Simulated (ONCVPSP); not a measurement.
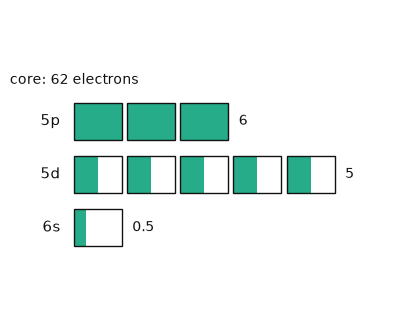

*The valence shells of the reference configuration: a box for each of the 2l + 1 orbitals, shaded by the share of the shell that is filled, with the electron count at the right.*

# Re: pseudopotential generation

System: rhenium (Re, Z = 75), core [Kr] 4d10 4f14 5s2, reference valence 5p6 5d5 6s0.5 (an ion of charge +1.5), valence charge 13.
Method: ONCV potential, PBE, scalar-relativistic, made with ONCVPSP 4.0.1.

**Outcome**

| quantity | value |
| --- | --- |
| outcome | ended with an error |
| hardware | 1 CPU thread, shared host |
| wall time | 0.58 s |

**What went wrong**

The generator stopped with the message “optimize: ERROR ps0norm > uunorm, code will stop”. In words: the continuity conditions at rc already need more norm inside rc than the all-electron wave has, so norm conservation cannot be met. It was at work on the s channel when it stopped.

**Input**
```
# ATOM AND REFERENCE CONFIGURATION
# atsym  z   nc   nv     iexc    psfile
  Re 75.00   11    3        4      upf
#
#   n    l    f
    1    0    2.00
    2    0    2.00
    2    1    6.00
    3    0    2.00
    3    1    6.00
    3    2   10.00
    4    0    2.00
    4    1    6.00
    4    2   10.00
    4    3   14.00
    5    0    2.00
    5    1    6.00
    5    2    5.00
    6    0    0.50
#
# PSEUDOPOTENTIAL AND OPTIMIZATION
# lmax
    2
#
#   l,   rc,      ep,       ncon, nbas, qcut
    0    1.90    0.00    5    9    2.60
    1    1.40    0.00    3    7    5.90
    2    1.75    0.00    4    9    4.60
#
# LOCAL POTENTIAL
# lloc, lpopt,  rc(5),   dvloc0
    4    5    1.20    0.00
#
# VANDERBILT-KLEINMAN-BYLANDER PROJECTORs
# l, nproj, debl
    0    3    1.70
    1    2    0.50
    2    1    2.10
#
# MODEL CORE CHARGE
# icmod, fcfact, rcfact
    3    3.50    1.15
#
# LOG DERIVATIVE ANALYSIS
# epsh1, epsh2, depsh
   -4.00    5.00    0.02
#
# OUTPUT GRID
# rlmax, drl
    6.00    0.01
#
# TEST CONFIGURATIONS
# ncnf
    4
# nvcnf
#   n    l    f
    3
    5    1    6.00
    5    2    5.00
    6    0    2.00
#
    3
    5    1    6.00
    5    2    5.00
    6    0    1.00
#
    3
    5    1    6.00
    5    2    5.00
    6    0    0.00
#
    3
    5    1    6.00
    5    2    3.00
    6    0    0.00
#
```

Run as:
```bash
oncvpsp.x < Re.dat > Re.out
```

**The program's output (extracts)**
```
ONCVPSP  (Optimized Norm-Conservinng Vanderbilt PSeudopotential)
scalar-relativistic version 4.0.1

#   n    l    f        energy (Ha)
    1    0    2.00    -2.6341852E+03
    2    0    2.00    -4.5707720E+02
    2    1    6.00    -3.9889232E+02
    3    0    2.00    -1.0616286E+02
    3    1    6.00    -8.9009109E+01
    3    2   10.00    -6.9578806E+01
    4    0    2.00    -2.2506197E+01
    4    1    6.00    -1.6880810E+01
    4    2   10.00    -9.8266634E+00
    4    3   14.00    -1.9980845E+00
    5    0    2.00    -3.5766284E+00
    5    1    6.00    -2.1724750E+00
    5    2    5.00    -6.2762661E-01
    6    0    0.50    -5.9915046E-01

Reference configufation results
  iterations    29
  all-electron total energy (Ha)   -1.66916213D+04

Begin loop to  construct optimized pseudo wave functions
and semi-local pseudopoentials for all angular momenta

   Wellstate for l =  0  n =  7
     eigenvalue =   1.1008
     asymptotic potential =   1.6008
     half-point radius =  2.9926

   Wellstate for l =  0  n =  8
     eigenvalue =   2.8008
     asymptotic potential =   3.3008
     half-point radius =  3.3163

Calculating optimized projector #   1

 for l=   0

    Fraction of norm inside rc  0.146155
    Optimizing pswf for qcut=   2.60 a_B^-1,  ecut=   3.37 Ha

optimize: ERROR ps0norm > uunorm, code will stop
```

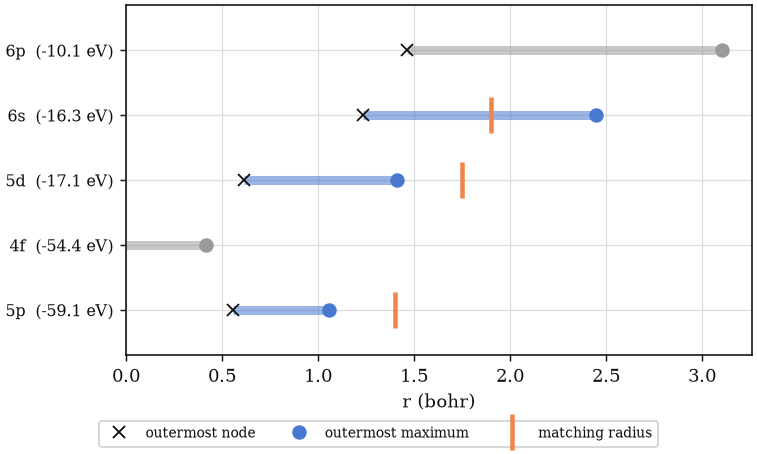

*Outer shells of the all-electron reference atom: each bar runs from the outermost node (or the nucleus) to the outermost maximum of u(r); the tick is the radius chosen for the pseudo-wave. Shells without a tick have no pseudo-wave of their own. Levels, nodes and maxima are from ld1.x, scalar-relativistic.*

- Radii against the shells: 5p: 1.40 bohr, outside the maximum; 5d: 1.75 bohr, outside the maximum; 6s: 1.90 bohr, between node and maximum.
